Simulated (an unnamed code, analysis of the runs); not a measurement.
# A homologous series of junctions, from (C≡C)1 chain with isocyanide ends, between Au (111) faces with adatoms, part 4 of 6

How fast does the conductance fall as the molecule grows?

unnamed code; DFT PBE, plane waves, PAW; relaxation of a junction, electrodes held but for their tips (the session's first sound run).

So far, conductance of the junction (G₀): step 3 (the open system, 80 atoms, molecule oligoyne 1, isocyanide …) 0.0978; step 6 (82 atoms, molecule oligoyne 2, isocyanide ends, units 2) 0.0707.

## 8. Relaxing the junction, 84 atoms, molecule oligoyne 3, isocyanide ends, units 3

This step: DFT PBE, plane waves, PAW; relaxation of a junction, electrodes held but for their tips (unnamed code).

System of this step: (C≡C)3 chain with isocyanide ends, between Au (111) faces with adatoms. The cell holds 84 atoms: 74 Au, 8 C and 2 N. Cell: a = 8.825 Å, b = 8.825 Å, c = 37.295 Å, α = 90.0°, β = 90.0°, γ = 60.0°. Electrodes: Au (111) 3x3 face with an adatom; the apex atoms were set 16.015 Å apart; the free molecule is [C-]#[N+]C#CC#CC#C[N+]#[C-]. Regions: lower lead, 37 atoms (37 Au); bridge, 10 atoms (8 C and 2 N); upper lead, 37 atoms (37 Au). The structure is stacked along c, and the current runs across the ab planes.

The bridge and the electrodes' tips relax, while 72 atoms stay at the lead's spacing, so that the ends still repeat as a lead.

File input.yaml:

```yaml
crystal:
  lattice:
    - [8.8246926292, 0.0, 0.0]
    - [4.4123463146, 7.6424079975, 0.0]
    - [0.0, 0.0, 37.2946420177]
  atoms:
    - { symbol: Au, position: [0.722222222, 0.722222222, 0.0] }
    - { symbol: Au, position: [0.722222222, 0.055555556, 0.0] }
    - { symbol: Au, position: [0.722222222, 0.388888889, 0.0] }
    - { symbol: Au, position: [0.055555556, 0.722222222, 0.0] }
    - { symbol: Au, position: [0.055555556, 0.055555556, 0.0] }
    - { symbol: Au, position: [0.055555556, 0.388888889, 0.0] }
    - { symbol: Au, position: [0.388888889, 0.722222222, 0.0] }
    - { symbol: Au, position: [0.388888889, 0.055555556, 0.0] }
    - { symbol: Au, position: [0.388888889, 0.388888889, 0.0] }
    - { symbol: Au, position: [0.833333333, 0.833333333, 0.064400058] }
    - { symbol: Au, position: [0.833333333, 0.166666667, 0.064400058] }
    - { symbol: Au, position: [0.833333333, 0.5, 0.064400058] }
    - { symbol: Au, position: [0.166666667, 0.833333333, 0.064400058] }
    - { symbol: Au, position: [0.166666667, 0.166666667, 0.064400058] }
    - { symbol: Au, position: [0.166666667, 0.5, 0.064400058] }
    - { symbol: Au, position: [0.5, 0.833333333, 0.064400058] }
    - { symbol: Au, position: [0.5, 0.166666667, 0.064400058] }
    - { symbol: Au, position: [0.5, 0.5, 0.064400058] }
    - { symbol: Au, position: [0.944444444, 0.944444444, 0.128800117] }
    - { symbol: Au, position: [0.944444444, 0.277777778, 0.128800117] }
    - { symbol: Au, position: [0.944444444, 0.611111111, 0.128800117] }
    - { symbol: Au, position: [0.277777778, 0.944444444, 0.128800117] }
    - { symbol: Au, position: [0.277777778, 0.277777778, 0.128800117] }
    - { symbol: Au, position: [0.277777778, 0.611111111, 0.128800117] }
    - { symbol: Au, position: [0.611111111, 0.944444444, 0.128800117] }
    - { symbol: Au, position: [0.611111111, 0.277777778, 0.128800117] }
    - { symbol: Au, position: [0.611111111, 0.611111111, 0.128800117] }
    - { symbol: Au, position: [0.055555556, 0.055555556, 0.193200175] }
    - { symbol: Au, position: [0.055555556, 0.388888889, 0.193200175] }
    - { symbol: Au, position: [0.055555556, 0.722222222, 0.193200175] }
    - { symbol: Au, position: [0.388888889, 0.055555556, 0.193200175] }
    - { symbol: Au, position: [0.388888889, 0.388888889, 0.193200175] }
    - { symbol: Au, position: [0.388888889, 0.722222222, 0.193200175] }
    - { symbol: Au, position: [0.722222222, 0.055555556, 0.193200175] }
    - { symbol: Au, position: [0.722222222, 0.388888889, 0.193200175] }
    - { symbol: Au, position: [0.722222222, 0.722222222, 0.193200175] }
    - { symbol: Au, position: [0.5, 0.5, 0.253092229] }
    - { symbol: C, position: [0.500000003, 0.500000007, 0.307663071] }
    - { symbol: "N", position: [0.500000005, 0.500000011, 0.339038797] }
    - { symbol: C, position: [0.500000011, 0.500000014, 0.378238408] }
    - { symbol: C, position: [0.500000021, 0.500000014, 0.410420569] }
    - { symbol: C, position: [0.50000003, 0.500000012, 0.451711188] }
    - { symbol: C, position: [0.500000035, 0.500000008, 0.483888753] }
    - { symbol: C, position: [0.500000032, 0.500000005, 0.525179373] }
    - { symbol: C, position: [0.500000029, 0.500000007, 0.557361533] }
    - { symbol: "N", position: [0.500000022, 0.500000005, 0.596561145] }
    - { symbol: C, position: [0.500000014, 0.500000003, 0.627936871] }
    - { symbol: Au, position: [0.5, 0.5, 0.682507713] }
    - { symbol: Au, position: [0.277777778, 0.277777778, 0.742399767] }
    - { symbol: Au, position: [0.277777778, 0.611111111, 0.742399767] }
    - { symbol: Au, position: [0.277777778, 0.944444444, 0.742399767] }
    - { symbol: Au, position: [0.611111111, 0.277777778, 0.742399767] }
    - { symbol: Au, position: [0.611111111, 0.611111111, 0.742399767] }
    - { symbol: Au, position: [0.611111111, 0.944444444, 0.742399767] }
    - { symbol: Au, position: [0.944444444, 0.277777778, 0.742399767] }
    - { symbol: Au, position: [0.944444444, 0.611111111, 0.742399767] }
    - { symbol: Au, position: [0.944444444, 0.944444444, 0.742399767] }
    - { symbol: Au, position: [0.388888889, 0.388888889, 0.806799825] }
    - { symbol: Au, position: [0.388888889, 0.722222222, 0.806799825] }
    - { symbol: Au, position: [0.388888889, 0.055555556, 0.806799825] }
    - { symbol: Au, position: [0.722222222, 0.388888889, 0.806799825] }
    - { symbol: Au, position: [0.722222222, 0.722222222, 0.806799825] }
    - { symbol: Au, position: [0.722222222, 0.055555556, 0.806799825] }
    - { symbol: Au, position: [0.055555556, 0.388888889, 0.806799825] }
    - { symbol: Au, position: [0.055555556, 0.722222222, 0.806799825] }
    - { symbol: Au, position: [0.055555556, 0.055555556, 0.806799825] }
    - { symbol: Au, position: [0.5, 0.5, 0.871199883] }
    - { symbol: Au, position: [0.5, 0.833333333, 0.871199883] }
    - { symbol: Au, position: [0.5, 0.166666667, 0.871199883] }
    - { symbol: Au, position: [0.833333333, 0.5, 0.871199883] }
    - { symbol: Au, position: [0.833333333, 0.833333333, 0.871199883] }
    - { symbol: Au, position: [0.833333333, 0.166666667, 0.871199883] }
    - { symbol: Au, position: [0.166666667, 0.5, 0.871199883] }
    - { symbol: Au, position: [0.166666667, 0.833333333, 0.871199883] }
    - { symbol: Au, position: [0.166666667, 0.166666667, 0.871199883] }
    - { symbol: Au, position: [0.611111111, 0.611111111, 0.935599942] }
    - { symbol: Au, position: [0.611111111, 0.944444444, 0.935599942] }
    - { symbol: Au, position: [0.611111111, 0.277777778, 0.935599942] }
    - { symbol: Au, position: [0.944444444, 0.611111111, 0.935599942] }
    - { symbol: Au, position: [0.944444444, 0.944444444, 0.935599942] }
    - { symbol: Au, position: [0.944444444, 0.277777778, 0.935599942] }
    - { symbol: Au, position: [0.277777778, 0.611111111, 0.935599942] }
    - { symbol: Au, position: [0.277777778, 0.944444444, 0.935599942] }
    - { symbol: Au, position: [0.277777778, 0.277777778, 0.935599942] }
kpoints:
  mp_grid: { grid: [2, 2, 1] }
scf:
  occupations: { method: fermi_dirac, width: 0.1 }
hamiltonian:
  xc: pbe
relax:
  constraints:
    - { sites: [0, 1, 2, 3, 4, 5, 6, 7, 8, 9, 10, 11, 12, 13, 14, 15, 16, 17, 18, 19, 20, 21, 22, 23, 24, 25, 26, 27, 28, 29, 30, 31, 32, 33, 34, 35, 48, 49, 50, 51, 52, 53, 54, 55, 56, 57, 58, 59, 60, 61, 62, 63, 64, 65, 66, 67, 68, 69, 70, 71, 72, 73, 74, 75, 76, 77, 78, 79, 80, 81, 82, 83] }
  f_tol: 0.05
  max_steps: 35
```

Launch:

```sh
> dft run input.yaml --threads 16 --pin off --max-ram 61440MiB --backend cuda --events-out ev --progress --plain --runs-dir out --max-vram 78GiB
```

Numbers of over 12 decimals in the logs are rounded to 6 here.

Log:

```text
[...]
Crystal: 84 atoms, lattice volume = 2515.222 Å³
Basis set: ecut = 420 eV, 49103 PW (Γ), exchange–correlation on 120×120×500 points (8 copies of the dense FFT grid, shifted against one another)
Bands: 869, of which v1, the nominal top of the filled ones, is band 724 counted from 1 (723 counted from 0)
Symmetry: 12 space group operations
[...]
k-points: 2 of 4
[...]
- { symbol: C, position: [0.500000, 0.500000, 0.450878] }
    - { symbol: C, position: [0.5, 0.500000, 0.484722] }
    - { symbol: C, position: [0.500000, 0.500000, 0.520874] }
    - { symbol: C, position: [0.500000, 0.500000, 0.554515] }
    - { symbol: N, position: [0.500000, 0.500000, 0.589346] }
    - { symbol: C, position: [0.5, 0.500000, 0.621754] }
[...]
- { symbol: Au, position: [0.944444, 0.277778, 0.935600] }
    - { symbol: Au, position: [0.277778, 0.611111111, 0.935600] }
    - { symbol: Au, position: [0.277778, 0.944444, 0.935600] }
    - { symbol: Au, position: [0.277778, 0.277778, 0.935600] }
[key lines of the parts left out:]
SCF converged after 5 iterations
```

Run time: 8.9 s. Hardware: 1 × NVIDIA GB200 with 16 threads of Arm Neoverse V2, shared host; peak memory 1.8 GiB.

Relaxation path:

| step | energy less that of the first step (eV) | largest force component (eV/Å) |
| --- | --- | --- |
| 1 | 0.0000 | 7.3332 |
| 2 | -1.8558 | 4.0480 |
| 3 | -2.2981 | 1.2696 |
| 4 | -2.3202 | 0.2712 |
| 5 | -2.3213 | 0.0888 |
| 6 | -2.3214 | 0.0052 |

The run keeps the 12 symmetry operations that it works with, so distortions that break them were not tested.

The atoms that moved most (Å):

| atom | dx | dy | dz | length |
| --- | --- | --- | --- | --- |
| N46 | 0.000 | 0.000 | -0.269 | 0.269 |
| N39 | 0.000 | 0.000 | 0.269 | 0.269 |
| Au48 | 0.000 | 0.000 | -0.233 | 0.233 |
| Au37 | 0.000 | 0.000 | 0.233 | 0.233 |
| C47 | 0.000 | 0.000 | -0.231 | 0.231 |
| C38 | 0.000 | 0.000 | 0.231 | 0.231 |
| C44 | 0.000 | 0.000 | -0.161 | 0.161 |
| C41 | 0.000 | 0.000 | 0.161 | 0.161 |

The largest force component on a free atom ends at 0.005 eV/Å, under the limit of 0.05. The apex atoms end 15.55 Å apart, and their nearest bridge atoms lie at 2.03 Å (Au–C) and 2.03 Å (Au–C).

## 9. The open system, 84 atoms, molecule oligoyne 3, isocyanide ends, units 3

This step: DFT PBE, plane waves, PAW; transmission of a junction between electrodes (unnamed code).

The transmission is computed for this geometry in the same way.

File input.yaml:

```yaml
crystal:
  lattice:
    - [8.8246926292, 0.0, 0.0]
    - [4.4123463146, 7.6424079975, 0.0]
    - [0.0, 0.0, 37.2946420177]
  atoms:
    - { symbol: Au, position: [0.722222222, 0.722222222, -1.0e-10] }
    - { symbol: Au, position: [0.722222222, 0.055555556, -1.0e-10] }
    - { symbol: Au, position: [0.722222222, 0.388888889, -1.0e-10] }
    - { symbol: Au, position: [0.055555556, 0.722222222, -1.0e-10] }
    - { symbol: Au, position: [0.0555555557, 0.0555555557, -1.0e-10] }
    - { symbol: Au, position: [0.0555555557, 0.3888888887, -1.0e-10] }
    - { symbol: Au, position: [0.388888889, 0.722222222, -1.0e-10] }
    - { symbol: Au, position: [0.3888888887, 0.0555555557, -1.0e-10] }
    - { symbol: Au, position: [0.388888889, 0.388888889, -1.0e-10] }
    - { symbol: Au, position: [0.8333333333, 0.8333333333, 0.0644000584] }
    - { symbol: Au, position: [0.833333333, 0.166666667, 0.0644000584] }
    - { symbol: Au, position: [0.833333333, 0.5, 0.0644000584] }
    - { symbol: Au, position: [0.166666667, 0.833333333, 0.0644000584] }
    - { symbol: Au, position: [0.1666666667, 0.1666666667, 0.0644000584] }
    - { symbol: Au, position: [0.166666667, 0.5, 0.0644000584] }
    - { symbol: Au, position: [0.5, 0.833333333, 0.0644000584] }
    - { symbol: Au, position: [0.5, 0.166666667, 0.0644000584] }
    - { symbol: Au, position: [0.5, 0.5, 0.0644000584] }
    - { symbol: Au, position: [0.9444444443, 0.9444444443, 0.1288001169] }
    - { symbol: Au, position: [0.944444444, 0.277777778, 0.1288001169] }
    - { symbol: Au, position: [0.9444444443, 0.6111111113, 0.1288001169] }
    - { symbol: Au, position: [0.277777778, 0.944444444, 0.1288001169] }
    - { symbol: Au, position: [0.277777778, 0.277777778, 0.1288001169] }
    - { symbol: Au, position: [0.277777778, 0.611111111, 0.1288001169] }
    - { symbol: Au, position: [0.6111111113, 0.9444444443, 0.1288001169] }
    - { symbol: Au, position: [0.611111111, 0.277777778, 0.1288001169] }
    - { symbol: Au, position: [0.611111111, 0.611111111, 0.1288001169] }
    - { symbol: Au, position: [0.0555555557, 0.0555555557, 0.1932001749] }
    - { symbol: Au, position: [0.0555555557, 0.3888888887, 0.1932001749] }
    - { symbol: Au, position: [0.055555556, 0.722222222, 0.1932001749] }
    - { symbol: Au, position: [0.3888888887, 0.0555555557, 0.1932001749] }
    - { symbol: Au, position: [0.388888889, 0.388888889, 0.1932001749] }
    - { symbol: Au, position: [0.388888889, 0.722222222, 0.1932001749] }
    - { symbol: Au, position: [0.722222222, 0.055555556, 0.1932001749] }
    - { symbol: Au, position: [0.722222222, 0.388888889, 0.1932001749] }
    - { symbol: Au, position: [0.722222222, 0.722222222, 0.1932001749] }
    - { symbol: Au, position: [0.5, 0.5, 0.2593415652] }
    - { symbol: C, position: [0.5, 0.5, 0.3138455673] }
    - { symbol: "N", position: [0.5, 0.5, 0.3462542044] }
    - { symbol: C, position: [0.5, 0.5, 0.3810852335] }
    - { symbol: C, position: [0.5, 0.5, 0.4147257006] }
    - { symbol: C, position: [0.5, 0.5, 0.4508775296] }
    - { symbol: C, position: [0.5, 0.5, 0.4847224121] }
    - { symbol: C, position: [0.5, 0.5, 0.5208742411] }
    - { symbol: C, position: [0.5, 0.5, 0.5545147083] }
    - { symbol: "N", position: [0.5, 0.5, 0.5893457374] }
    - { symbol: C, position: [0.5, 0.5, 0.6217543744] }
    - { symbol: Au, position: [0.5, 0.5, 0.6762583766] }
    - { symbol: Au, position: [0.277777778, 0.277777778, 0.7423997669] }
    - { symbol: Au, position: [0.277777778, 0.611111111, 0.7423997669] }
    - { symbol: Au, position: [0.277777778, 0.944444444, 0.7423997669] }
    - { symbol: Au, position: [0.611111111, 0.277777778, 0.7423997669] }
    - { symbol: Au, position: [0.611111111, 0.611111111, 0.7423997669] }
    - { symbol: Au, position: [0.6111111113, 0.9444444443, 0.7423997669] }
    - { symbol: Au, position: [0.944444444, 0.277777778, 0.7423997669] }
    - { symbol: Au, position: [0.9444444443, 0.6111111113, 0.7423997669] }
    - { symbol: Au, position: [0.9444444443, 0.9444444443, 0.7423997669] }
    - { symbol: Au, position: [0.388888889, 0.388888889, 0.8067998249] }
    - { symbol: Au, position: [0.388888889, 0.722222222, 0.8067998249] }
    - { symbol: Au, position: [0.3888888887, 0.0555555557, 0.8067998249] }
    - { symbol: Au, position: [0.722222222, 0.388888889, 0.8067998249] }
    - { symbol: Au, position: [0.722222222, 0.722222222, 0.8067998249] }
    - { symbol: Au, position: [0.722222222, 0.055555556, 0.8067998249] }
    - { symbol: Au, position: [0.0555555557, 0.3888888887, 0.8067998249] }
    - { symbol: Au, position: [0.055555556, 0.722222222, 0.8067998249] }
    - { symbol: Au, position: [0.0555555557, 0.0555555557, 0.8067998249] }
    - { symbol: Au, position: [0.5, 0.5, 0.8711998834] }
    - { symbol: Au, position: [0.5, 0.833333333, 0.8711998834] }
    - { symbol: Au, position: [0.5, 0.166666667, 0.8711998834] }
    - { symbol: Au, position: [0.833333333, 0.5, 0.8711998834] }
    - { symbol: Au, position: [0.8333333333, 0.8333333333, 0.8711998834] }
    - { symbol: Au, position: [0.833333333, 0.166666667, 0.8711998834] }
    - { symbol: Au, position: [0.166666667, 0.5, 0.8711998834] }
    - { symbol: Au, position: [0.166666667, 0.833333333, 0.8711998834] }
    - { symbol: Au, position: [0.1666666667, 0.1666666667, 0.8711998834] }
    - { symbol: Au, position: [0.611111111, 0.611111111, 0.9355999419] }
    - { symbol: Au, position: [0.6111111113, 0.9444444443, 0.9355999419] }
    - { symbol: Au, position: [0.611111111, 0.277777778, 0.9355999419] }
    - { symbol: Au, position: [0.9444444443, 0.6111111113, 0.9355999419] }
    - { symbol: Au, position: [0.9444444443, 0.9444444443, 0.9355999419] }
    - { symbol: Au, position: [0.944444444, 0.277777778, 0.9355999419] }
    - { symbol: Au, position: [0.277777778, 0.611111111, 0.9355999419] }
    - { symbol: Au, position: [0.277777778, 0.944444444, 0.9355999419] }
    - { symbol: Au, position: [0.277777778, 0.277777778, 0.9355999419] }
kpoints:
  mp_grid: { grid: [4, 4, 1] }
scf:
  occupations: { method: fermi_dirac, width: 0.1 }
hamiltonian:
  xc: pbe
output:
  transmission: { leads: [[75, 0]], e_range: [-0.7, 0.7], de: 0.035, kmesh: [4, 4] }
  dos: { projected: true, e_range: [-5, 4] }
  write_potential: true
  write_density: true
  volumetric_format: npy
```

Log:

```text
[...]
Crystal: 84 atoms, lattice volume = 2515.222 Å³
Basis set: ecut = 420 eV, 49103 PW (Γ)
Bands: 869, of which v1, the nominal top of the filled ones, is band 724 counted from 1 (723 counted from 0)
Symmetry: 12 space group operations
[...]
k-points: 4 of 16
[...]
transmission: 224 of 224 steps passed
[...]
SCF converged after 11 iterations
[...]
--- Transmission ---
  basis      : 595 plane waves across, 56 finite elements along
  points     : 4, standing for a mesh of 4 x 4
  on the GPU : 4 of these points
[...]
filled         : 2.5 meV over the level at which it is neutral
    channels       : 7.687500e0 a spin
[...]
junction   : crystal 0 to crystal 0, -0.50 to 34.39 Å
    transmission   : 4.943138e-2 a spin
[...]
resistance     : 1.5283e-1 Ω µm² beyond half of each lead's own
```

It took 76 s on 1 × NVIDIA GB200 with 16 threads; peak memory 10 GiB.

The conductance is 0.0565 G₀. The conductance is 0.80 times that of the last run that gave one. The lead's Hamiltonian steps by 21.4 meV, which the program lets pass, though it counts in the error estimate. The largest term of the program's error estimate is 41 %, from the steps of its leads' Hamiltonians or their offsets.

## 10. Landauer integrals, 84 atoms

This step: Landauer integrals over the computed T(E), interpolated linearly between its energies (analysis of the runs above).

T(E) held rigid; rough near sharp steps of T(E). Conductance at 300 K against shift of the leads' level:

| shift of the leads' level (eV) | conductance at 300 K (G₀) |
| --- | --- |
| -0.350 | 0.00680 |
| -0.300 | 0.00845 |
| -0.250 | 0.0107 |
| -0.200 | 0.0138 |
| -0.150 | 0.0184 |
| -0.100 | 0.0255 |
| -0.050 | 0.0369 |
| 0.000 | 0.0573 |
| 0.050 | 0.0974 |
| 0.100 | 0.186 |
| 0.150 | 0.392 |
| 0.200 | 0.810 |
| 0.250 | 1.30 |
| 0.300 | 1.36 |
| 0.350 | 0.936 |

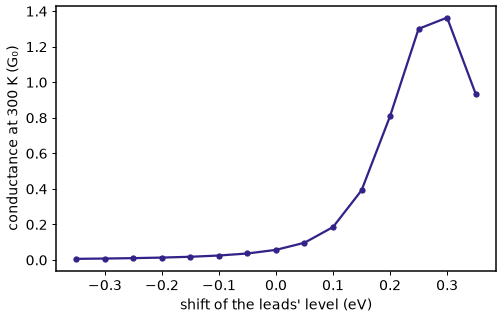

Conductance at 300 K, plotted against shift of the leads' level.

The thermopower is -78.9 μV/K. The Lorenz ratio is 1.35, where the Wiedemann-Franz law gives 1. These values rest on a semilocal level alignment and on the mesh across the current. Moving the level by up to 0.1 eV either way gives -114 to -54 μV/K.

[end of part 4 of 6]

[Logs are printed without paths, hosts, clocks, repeated set-up lines and the standing remarks that a program may print on its own settings, such as how far it seeks lower states.]

[Hosts, paths, dates, database ids (printed as entryN), source tags and the programs' standing remarks are cut or masked in the printed files.]
